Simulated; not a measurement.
# C2HNSe (SMILES N#CC=[Se]): what the fields show

```xyz
5

C    -0.0817    2.0583   -1.0787
C    -0.9831    1.4037   -1.9585
N     0.6641    2.5922   -0.3650
Se   -2.7023    1.2441   -1.6439
H    -0.5296    0.9923   -2.8712
```

Geometry: PBE0-D3(BJ)/def2-SVP.

The calculation used isolated molecule in a Gaussian basis; Kohn-Sham density functional theory, functional PBE0.

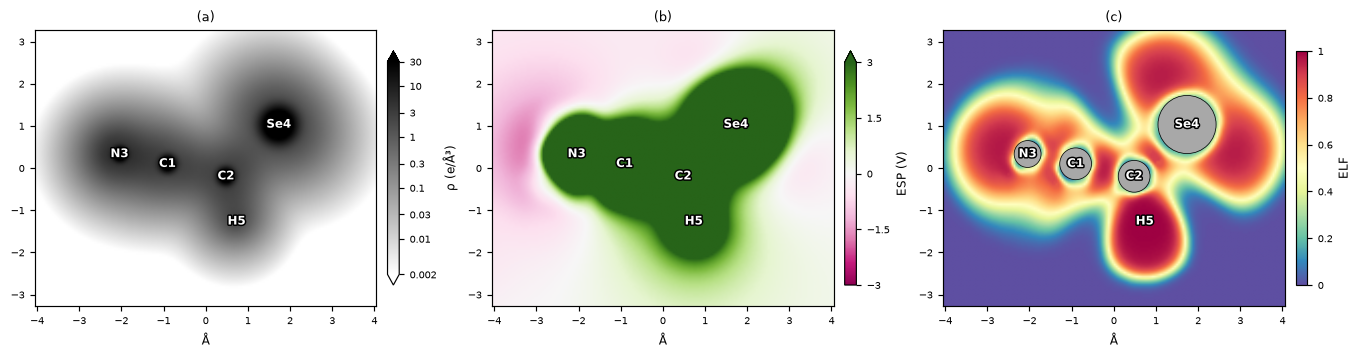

Figure 1. (a) electron density; (b) molecular electrostatic potential; (c) ELF on the molecular plane. Grey discs cover the atomic cores in the ELF map.

Q: What do the fields say about this system?

A: The section cuts through C, N, Se and H sites.
C–N (1.16 Å): the density is about 3.6 e/Å³ at the midpoint; the ELF peaks at about 0.85 between the atoms: a short, multiple covalent bond.
C–C (1.42 Å): ρ at the midpoint is about 2 e/Å³; the ELF peaks at about 0.95 between the atoms: a covalent bond.
C–Se (1.76 Å): ρ is about 1.3 e/Å³ halfway; the ELF peaks at about 0.90 between the atoms: localised, covalent bonding.
C–H (1.10 Å): the density is about 2.1 e/Å³ at the midpoint; the ELF climbs to about 1 towards the hydrogen, as it does in any bond to H; a covalent bond by its length.
The ELF also peaks beside Se4 and N3, away from the bonds: lone-pair regions.
In this plane, outside the dense part of the molecule, the potential is most negative (−1.7 V) near N3.

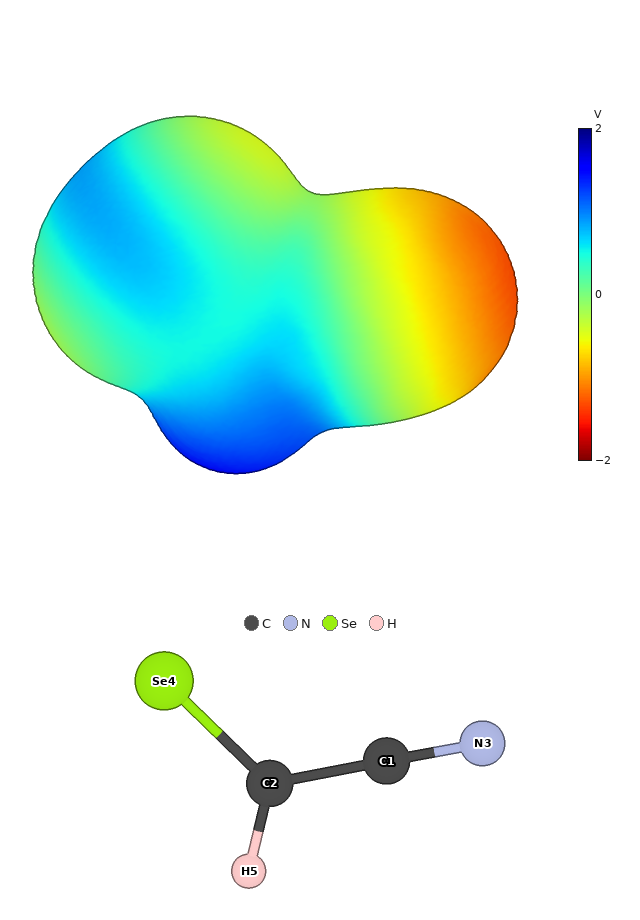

Figure 2. The molecular electrostatic potential painted on the density surface at 0.001 e/bohr³, seen at a tilt; red is negative and blue positive. The bare structure is drawn below in the same view.

Q: Where is the surface potential most negative and most positive?

A: The most negative region (about −1.3 V, or −30 kcal/mol for a unit charge) lies over N3, the most positive (about +1.5 V, or +35 kcal/mol for a unit charge) over H5. N3 is a likely acceptor of a hydrogen bond.

Q: What dipole moment does the calculation give?

A: Its dipole moment is 2.75 D.

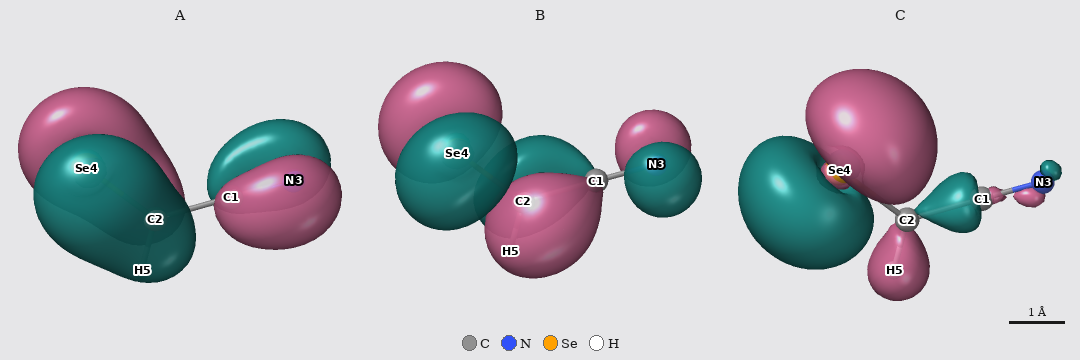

Figure 3. Three frontier orbitals at ±0.1 Å⁻³ᐟ² (teal and pink are the two phases), in no order.

Q: Order the three orbitals by energy and name them.

A: A is the HOMO−1 (−8.94 eV). By Hirshfeld shares it lies mainly on Se4 (about 45 %), N3 (about 20 %), C2 (about 20 %) and C1 (about 10 %); it changes sign across the molecular plane (π type); π-bonding across C1–N3 and C2–Se4; π-antibonding (a node) across C1–C2. C is the HOMO (−7.35 eV). Its weight (Hirshfeld) is mainly on Se4 (about 90 %) and C2 (about 5 %); it is symmetric in the molecular plane (an in-plane orbital: σ, lone-pair or in-plane π type); largely a lone pair of Se4. B is the LUMO (−4.11 eV). By Hirshfeld shares it lies mainly on Se4 (about 50 %), C2 (about 30 %), N3 (about 15 %) and C1 (about 10 %); it changes sign across the molecular plane (π type); π-antibonding (a node) across C1–N3 and C2–Se4.

Q: What is the HOMO–LUMO gap?

A: 3.24 eV between the orbital energies.

Timing: the run behind this (5 atoms in its input) needed 8.4 s of wall time on one thread of AMD EPYC 7R43 (Zen 3). The command was `dft run input.yaml --threads 1 --pin off --max-ram 2610MiB --events-out events.jsonl --progress --plain --runs-dir runs`. The host was shared, so the time is rough. The program was a development build.
